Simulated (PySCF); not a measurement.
# C5H11OSi (doublet): what the fields show

```xyz
18

C    -1.6246   -1.3065   -0.3499
C    -0.4471   -0.3677   -0.5755
O     0.3003   -0.6200   -1.6047
C    -0.8088    1.1628   -0.3254
C    -0.0694    1.2459    1.0031
C     0.4696   -0.1404    0.7156
Si    2.1591   -0.2116   -0.1755
H    -1.2583   -2.3284   -0.2718
H    -2.1677   -1.0468    0.5557
H    -2.3000   -1.2559   -1.2024
H    -1.8855    1.2997   -0.2759
H    -0.3699    1.7651   -1.1148
H    -0.7273    1.3026    1.8697
H     0.6770    2.0341    1.0702
H     0.2567   -0.8853    1.4797
H     3.1076    0.0081    0.9424
H     2.3481    0.9154   -1.0743
H     2.3313   -1.5650   -0.6778
```

Geometry: GFN2-xTB.

Computed with PySCF 2.14.0, density-fitted response routines, UKS B3LYP, pcH-1 on C H O Si, non-relativistic, mean-field spin-orbit, GIAO.

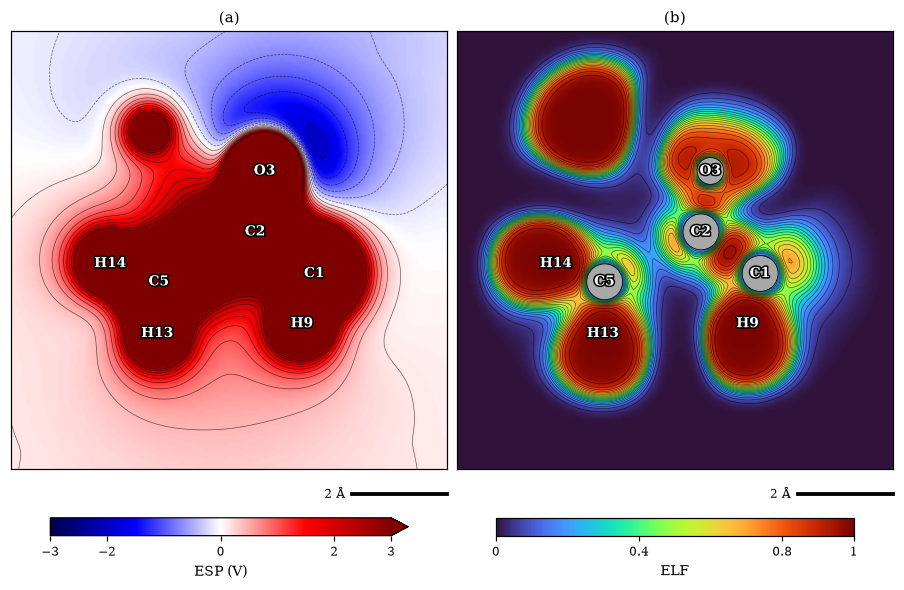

Figure 1. (a) molecular electrostatic potential; (b) electron localisation function on the plane of atoms C1, C2 and O3. Grey discs cover the atomic cores in the ELF map.

> Interpret the plot.

The plane passes through C, O and H nuclei. C–O (1.30 Å): the ELF peaks at about 0.90 between the atoms, as expected for a short, strongly polar bond. C–C (1.52 Å): the ELF peaks at about 0.95 between the atoms (localised, covalent bonding). C–H (1.09 Å): the ELF climbs to about 1 towards the hydrogen, as it does in any bond to H: an ordinary covalent bond to hydrogen. The ELF also peaks beside O3, away from the bonds: non-bonding electrons, paired or unpaired. In this plane, outside the dense part of the molecule, the potential is most negative (−2.0 V) near O3.

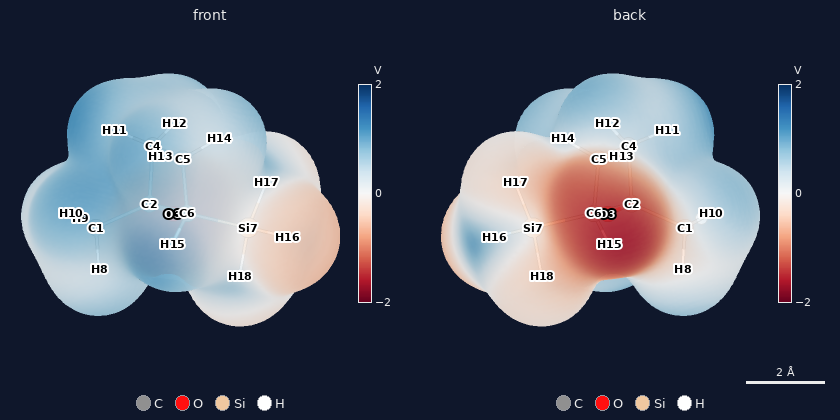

Figure 2. The electrostatic potential painted on the density surface at 0.002 e/bohr³, seen from the front and from behind; the colour scale runs from red (negative) to blue (positive).

> Describe the electrostatic potential map.

The most negative region (about −1.5 V) lies over O3, the most positive (about +1.1 V) over H11. O3 is a likely acceptor of a hydrogen bond.

The PySCF run behind this (18 atoms in its input) took 98 s on one thread of Arm Neoverse V2, with a peak memory of 0.96 GiB. The host was shared, so the time is rough.
